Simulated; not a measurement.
# C$_{3}$H$_{13}$BSi: what the fields show

The calculation's input:

```
crystal:
  periodic: [false, false, false]
  atoms:
    - {symbol: B, position_ang: [-0.432939, -0.203544, 0.056333]}
    - {symbol: C, position_ang: [0.936554, 0.491212, -0.868133]}
    - {symbol: C, position_ang: [-1.680835, 0.762561, -0.195400]}
    - {symbol: C, position_ang: [-0.526784, -1.741519, -0.367700]}
    - {symbol: Si, position_ang: [1.317529, 0.524640, 1.206450]}
    - {symbol: H, position_ang: [-0.245506, -0.202436, 1.294394]}
    - {symbol: H, position_ang: [0.692258, 1.564331, 2.065717]}
    - {symbol: H, position_ang: [2.619644, 1.152885, 0.809688]}
    - {symbol: H, position_ang: [1.743709, -0.714582, 1.908554]}
    - {symbol: H, position_ang: [1.869088, -0.053997, -1.035164]}
    - {symbol: H, position_ang: [0.306307, 0.259349, -1.728702]}
    - {symbol: H, position_ang: [1.121404, 1.567053, -0.924259]}
    - {symbol: H, position_ang: [-1.955221, 0.786871, -1.256341]}
    - {symbol: H, position_ang: [-2.558364, 0.404848, 0.351123]}
    - {symbol: H, position_ang: [-1.509322, 1.797630, 0.117268]}
    - {symbol: H, position_ang: [0.385296, -2.312567, -0.166345]}
    - {symbol: H, position_ang: [-0.743105, -1.844930, -1.437262]}
    - {symbol: H, position_ang: [-1.339913, -2.238004, 0.169880]}
basis:
  gaussian: {orbitals: def2-TZVPP}
hamiltonian: {xc: pbe0, dispersion: d4}
output: {orbitals: {seedname: orbitals}}
```

Command:

```sh
dft run in.yaml --threads 4 --pin off --events-out ev --progress --plain --max-ram 66560MiB --backend cuda --devices 0, --max-vram 37GiB
```

A transition-state structure; geometry: PBE0-D4/def2-TZVP.

Level of theory: RKS PBE0-D4/def2-TZVPP.

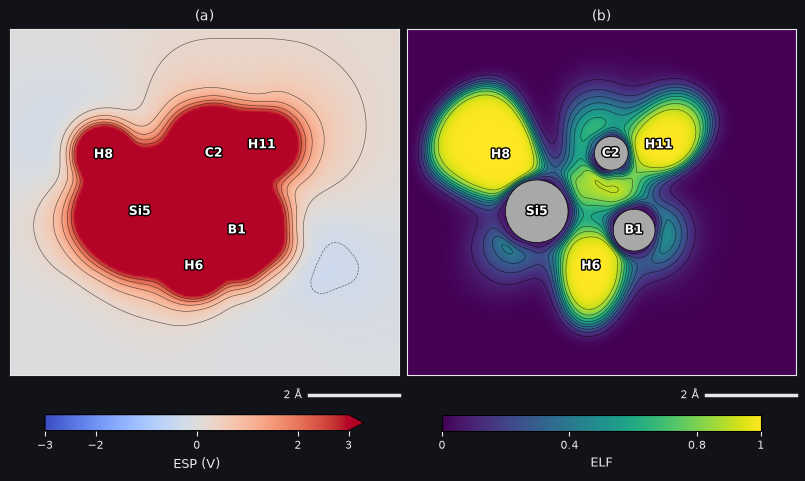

Figure 1. (a) molecular electrostatic potential; (b) electron localisation function on the plane of atoms C2, Si5 and H8. Grey discs cover the atomic cores in the ELF map.

What does the map show?

Answer. The section cuts through B, C, Si and H sites. C–Si (2.11 Å): the ELF peaks at about 0.85 between the atoms, as expected for a shared electron pair. C–H (1.09 Å): the ELF climbs to about 1 towards the hydrogen, as it does in any bond to H (an ordinary covalent bond to hydrogen). C–B (1.79 Å): the ELF peaks at about 0.90 between the atoms: a shared electron pair. B–H (1.25 Å): the ELF climbs to about 1 towards the hydrogen: a covalent bond by its length. Si–H (1.50 Å): the ELF climbs to about 1 towards the hydrogen. In this plane, outside the dense part of the molecule, the potential is most negative (−0.3 V) near C4, which lies off the plane.

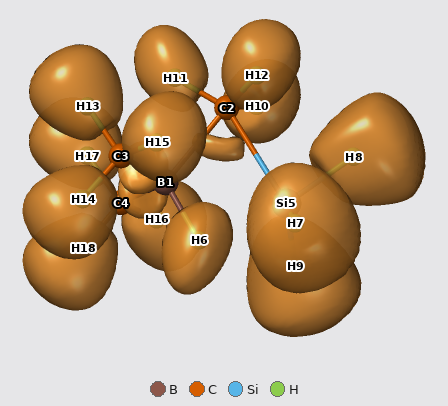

Figure 2. Isosurface of the electron localisation function at 0.85 (orange), seen from one side. Only the valence region is drawn (cores and ρ < 0.01 e/Å³ removed).

Describe the localisation domains.

Answer. The surface consists of three regions between bonded B–C atoms (shared pairs) and 13 regions around hydrogen nuclei. Along the contacts the grid gives the following. C–B (1.60 Å): the ELF peaks at about 0.95 between the atoms, as expected for a shared electron pair.

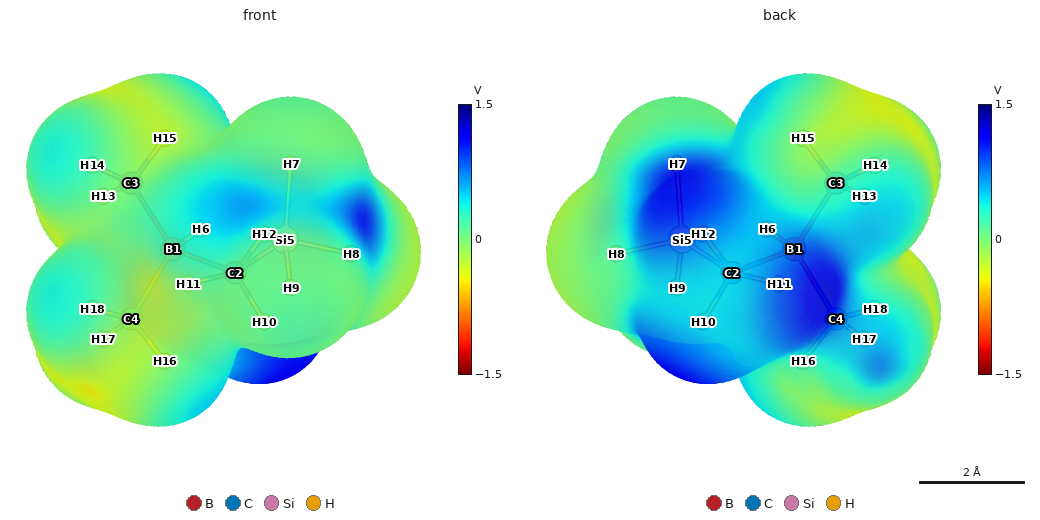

Figure 3. The electrostatic potential painted on the density surface at 0.002 e/bohr³, seen from the front and from behind; the colour scale runs from red (negative) to blue (positive).

Describe the electrostatic potential map.

Answer. The most negative region (about −0.4 V, or −9 kcal/mol for a unit charge) lies over C3 and C4, the most positive (about +1.2 V, or +28 kcal/mol for a unit charge) over H10, H11 and H12.

Run time: the PBE0-D4/def2-TZVPP run behind this (18 atoms in its input) took 7 s on one NVIDIA H100 GPU, with 4 threads of AMD EPYC 7R13. The host and GPU were shared, so the time is rough. The program was a development build.
